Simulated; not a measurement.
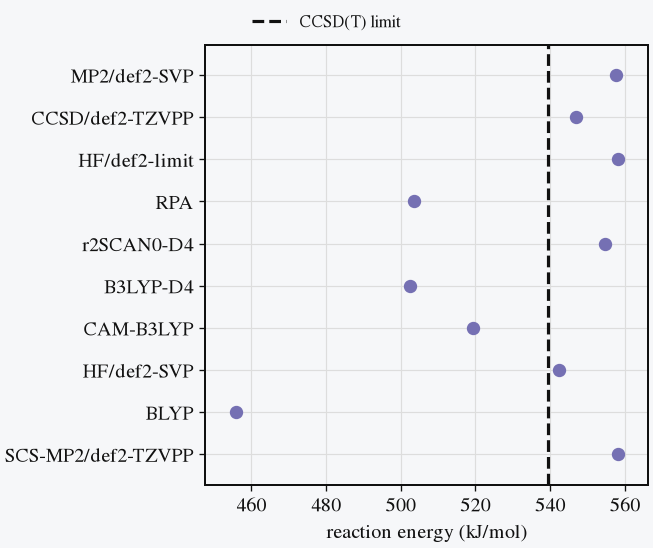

Electronic reaction energy of GeH₄O₃ ([OH][GeH]([OH])[OH]) → GeH₂O ([OH][GeH]) [singlet] + H₂O₂ (OO) (SMILES in brackets) at several levels (functionals in def2-TZVPP unless a basis is named), isolated molecules at PBE0-D4 triple-zeta geometries, minima by their frequencies, no zero-point or thermal terms. The line is frozen-core CCSD(T) at the basis limit (MP2 extrapolated from triple and quadruple zeta, plus CCSD(T) less MP2 in a smaller set). RPA holds a correlation term that converges slowly with the basis, so part of the distance to the limit is basis error. No dispersion term is added to CAM-B3LYP and BLYP. The distance of MP2/def2-SVP, CCSD/def2-TZVPP, HF/def2-SVP and SCS-MP2/def2-TZVPP to the limit includes basis error. The limit lies 4.5 kJ/mol from CCSD(T)/def2-TZVPP, so the line itself is uncertain by a part of that.

Q: What do zero-point energy and temperature add?

A: Zero-point change −5.8 kJ/mol; at 298.15 K and 1 bar the CCSD(T) limit plus thermal terms gives an enthalpy of reaction of 535.2 and a free energy of 491.9 kJ/mol (harmonic PBE0-D4 modes, ideal gas).

Q: Give the values.

A:
```tsv
level	kJ/mol	less CCSD(T) limit
MP2/def2-SVP	557.5	18.2
CCSD/def2-TZVPP	547.0	7.6
HF/def2-limit	558.1	18.8
RPA	503.7	−35.7
r2SCAN0-D4	554.6	15.2
B3LYP-D4	502.7	−36.7
CAM-B3LYP	519.5	−19.9
HF/def2-SVP	542.3	3.0
BLYP	455.9	−83.5
SCS-MP2/def2-TZVPP	558.1	18.7
CCSD(T) limit	539.4	0.0
```

Known limits of this run: no scalar relativity up to krypton; outer-core shells are correlated without core-valence functions, which makes the correlated values less sure.
